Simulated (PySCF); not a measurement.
**Geometry relaxation of C5H16AlNO**

The run: geometry relaxation of C5H16AlNO. Method and program: PBE0-D3(BJ)/def2-SVP geometry optimisation, gas phase (PySCF 2.14.0).

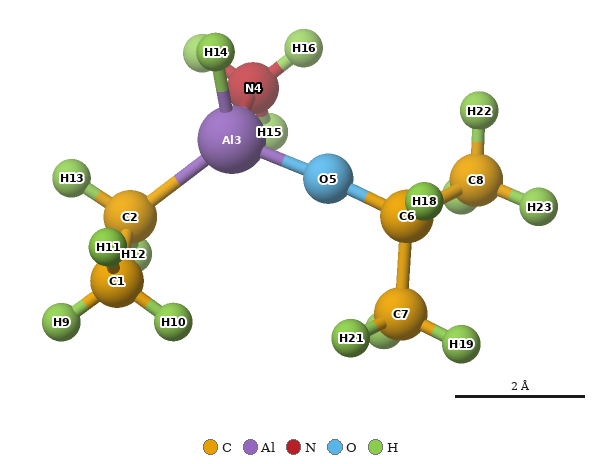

Figure 1. The input geometry (ball-and-stick view, seen at a tilt; atoms are numbered from 1 in the order of the input). Sticks mark near contacts.

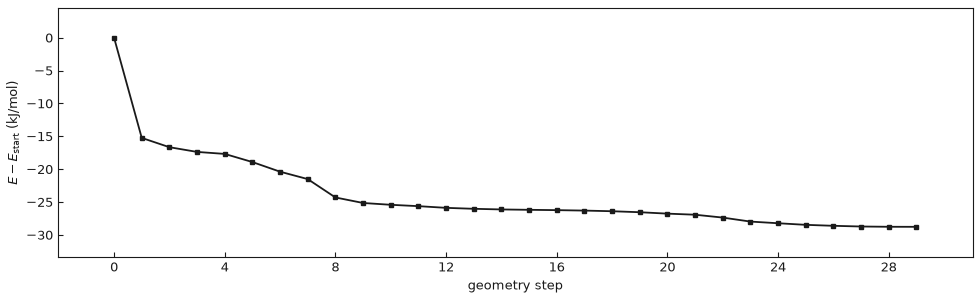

Figure 2. Progress of the relaxation, step by step (steps are counted from 0).

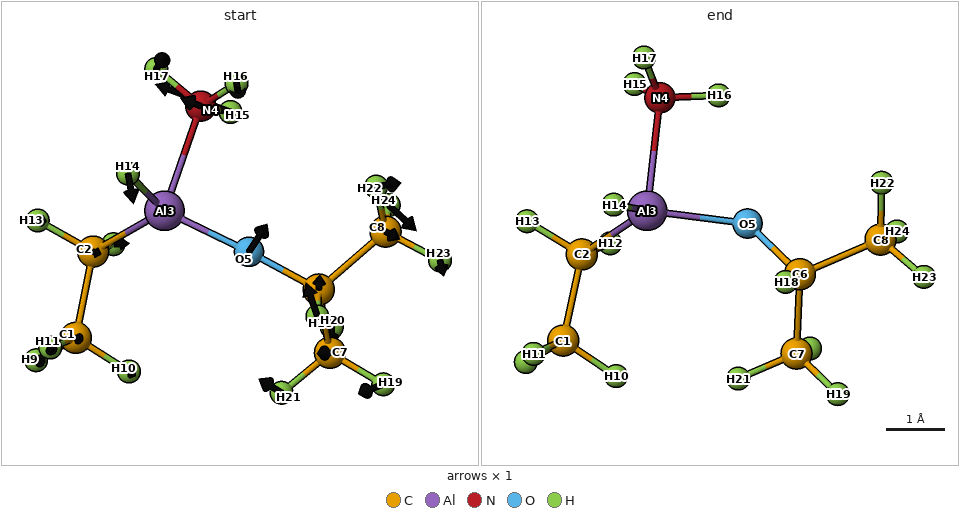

Figure 3. Before (left) and after (right) the relaxation, at one scale (ball-and-stick view, seen at a tilt). The black arrows give the displacements, at true length. The energy falls by 28.8 kJ/mol in 29 geometry steps. The largest force component goes from 1.9 to 0.012 eV/Å. The atom that moves furthest after the best rigid fit is H15 (1.41 Å). Largest moves by element: H 1.41 Å, O 0.77 Å, N 0.43 Å, C 0.36 Å, Al 0.09 Å. Distances before and after: Al3–O5 1.656 → 1.755 Å, Al3–H14 1.550 → 1.609 Å, Al3–N4 2.101 → 2.055 Å, C2–Al3 2.020 → 1.977 Å. Among the angles that change: Al3–O5–C6 176.5° → 134.3°, N4–Al3–O5 100.6° → 89.8°, N4–Al3–H14 95.5° → 104.1°. (Atoms are counted from 1 in the order of the input.)

The input that produced these results follows, with the program's output.

**Input**
```
{"job": {"xc": "PBE0", "basis": "def2-SVP", "d3": "d3bj", "grid": 1, "kind": "geom"}, "charge": 0, "multiplicity": 1}
C     -2.244750     0.157144     2.127574
C     -2.409999    -0.287750     0.666466
Al    -1.101801     0.658814    -0.546940
N     -1.201473    -0.540895    -2.269102
O      0.528318     0.638770    -0.255527
C      1.879212     0.578278     0.059005
C      2.102421    -0.351290     1.252255
C      2.684210     0.107135    -1.155193
H     -2.963883    -0.330135     2.790241
H     -1.242125    -0.076770     2.485192
H     -2.380672     1.234785     2.213093
H     -2.363057    -1.388322     0.650545
H     -3.439530    -0.050989     0.361967
H     -1.563219     1.962845    -1.246677
H     -0.899611    -1.501192    -2.132159
H     -0.558947    -0.086379    -2.910540
H     -2.126577    -0.540951    -2.683769
H      2.218326     1.589758     0.331624
H      3.152469    -0.370861     1.532921
H      1.777377    -1.357713     0.997761
H      1.513381    -0.002632     2.096809
H      2.501483     0.771124    -1.997417
H      3.747563     0.107848    -0.930238
H      2.379150    -0.900859    -1.430333
```

The first line tells a small driver script what to run in PySCF; the rest is the geometry in Å.

**Log**
```
step   0  E = -571.83695177  max force = 0.037526
step   1  E = -571.84275472  max force = 0.004699
step   2  E = -571.84329392  max force = 0.003052
step   3  E = -571.84356715  max force = 0.002369
step   4  E = -571.84368291  max force = 0.002298
step   5  E = -571.84415451  max force = 0.006033
step   6  E = -571.84471318  max force = 0.011289
step   7  E = -571.84514171  max force = 0.014123
step   8  E = -571.84620608  max force = 0.005151
step   9  E = -571.84652598  max force = 0.001440
step  10  E = -571.84663109  max force = 0.001645
step  11  E = -571.84671007  max force = 0.001807
step  12  E = -571.84680794  max force = 0.001915
step  13  E = -571.84686347  max force = 0.001140
step  14  E = -571.84690095  max force = 0.000787
step  15  E = -571.84692222  max force = 0.000635
step  16  E = -571.84694121  max force = 0.000764
step  17  E = -571.84696674  max force = 0.000835
step  18  E = -571.84700422  max force = 0.001291
step  19  E = -571.84706184  max force = 0.001779
step  20  E = -571.84714369  max force = 0.001745
step  21  E = -571.84720619  max force = 0.002740
step  22  E = -571.84737192  max force = 0.001513
step  23  E = -571.84760348  max force = 0.002107
step  24  E = -571.84770014  max force = 0.001746
step  25  E = -571.84779246  max force = 0.000677
step  26  E = -571.84784856  max force = 0.000712
step  27  E = -571.84788966  max force = 0.001109
step  28  E = -571.84790519  max force = 0.000798
step  29  E = -571.84790826  max force = 0.000228
optimisation converged
```

**Results in brief**

| quantity | value |
| --- | --- |
| outcome | converged |
| total energy | −571.847908 hartree |
| dipole moment | 4.66 D |
| point group | C1 |
| hardware | 1 CPU thread, shared host |
| wall time | 11 min |
| peak memory | 0.9 GiB |
